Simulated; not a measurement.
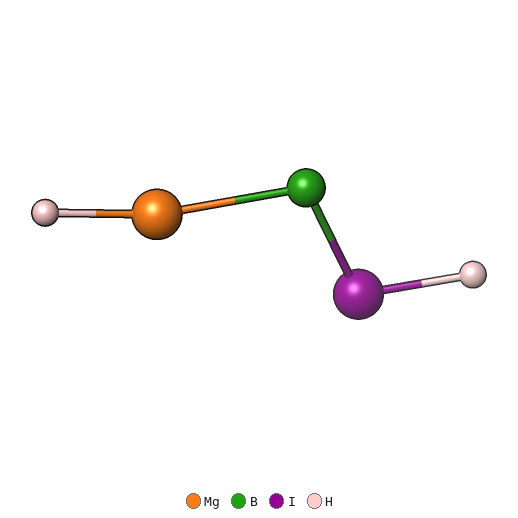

A ball-and-stick model of a molecule.

What does the picture show?

It has 5 atoms: 1 boron, 2 hydrogen, 1 iodine and 1 magnesium (BH₂IMg). The point group is Cs. All atoms lie on one plane. Coordination, clear cases only: 1 B bent; 1 I bent.

The parts below concern this one geometry. Atoms keep their numbers from picture to picture. Computed geometry: PBE0-D4/def2-TZVP optimisation. No frequency run is at hand to confirm it as a minimum.

## Dipole moment

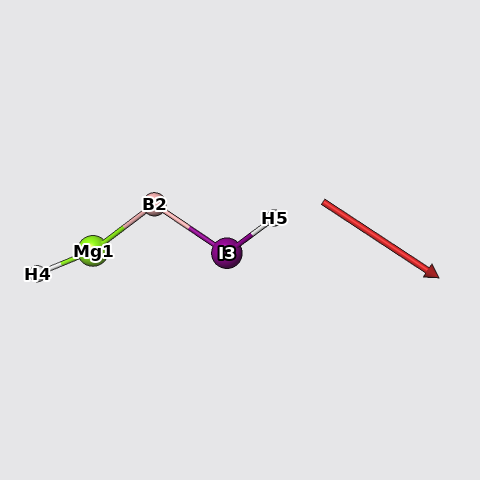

The arrow beside the molecule shows the direction of the dipole moment, from the negative to the positive end (its length means nothing). No frequency run is at hand to confirm it as a minimum. Method: RKS PBE0-D4/def2-TZVP, core potentials on I.

How large is the dipole moment?

2.53 D; it points from the side of H4 to the side of H5 (the outermost atoms at the two ends).

## Electronic properties

No frequency run is at hand to confirm it as a minimum. Properties computed with RKS PBE0-D4/def2-TZVPP, core potentials on I.

Give the LUMO energy (Kohn–Sham orbital) at this level.

−2.31 eV.

What is the HOMO energy (Kohn–Sham orbital)?

−4.98 eV.

## Charges

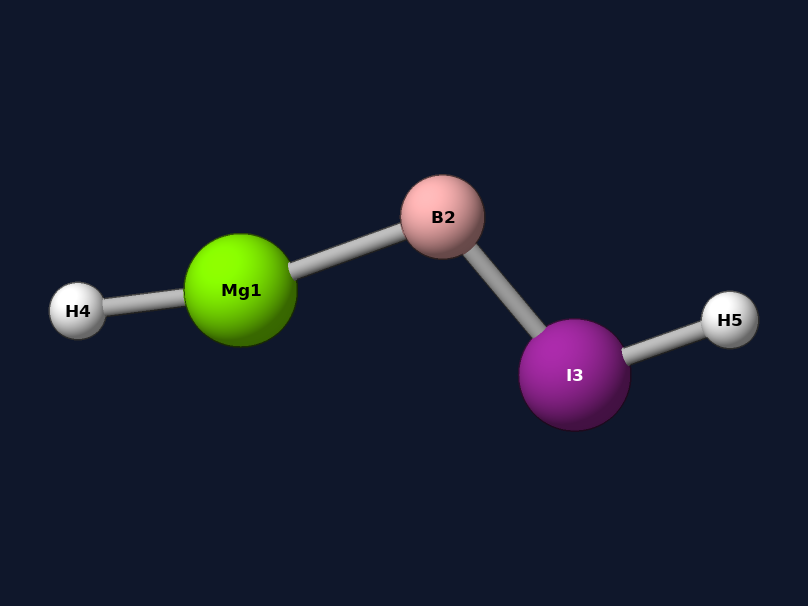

The questions are on Mulliken charges. No frequency run is at hand to confirm it as a minimum. Method: RKS PBE0-D4/def2-TZVP, core potentials on I.

Which atom carries the highest charge (most positive or least negative)?

Mg1 (0.20 e).

And the lowest?

B2 (−0.25 e).

Give the Mulliken charges atom by atom.

```
atom  value (e)
 Mg1       0.20
  B2      −0.25
  I3       0.19
  H4      −0.16
  H5       0.01
```

Mulliken values depend strongly on the basis set and can even reverse the polarity of a bond.

Wall time of the runs with 5 atoms in the input: PBE0-D4/def2-TZVPP, 1.6 s; PBE0-D4/def2-TZVP, 15 s. They ran on 2 threads of Arm Neoverse V2. Launch command: `dft run in.yaml --threads 2 --pin off --events-out ev --progress --plain --max-ram 4352MiB`. The times give a sense of scale, and aren't a controlled comparison. The hosts were shared, so the times are rough. The program was a development build.
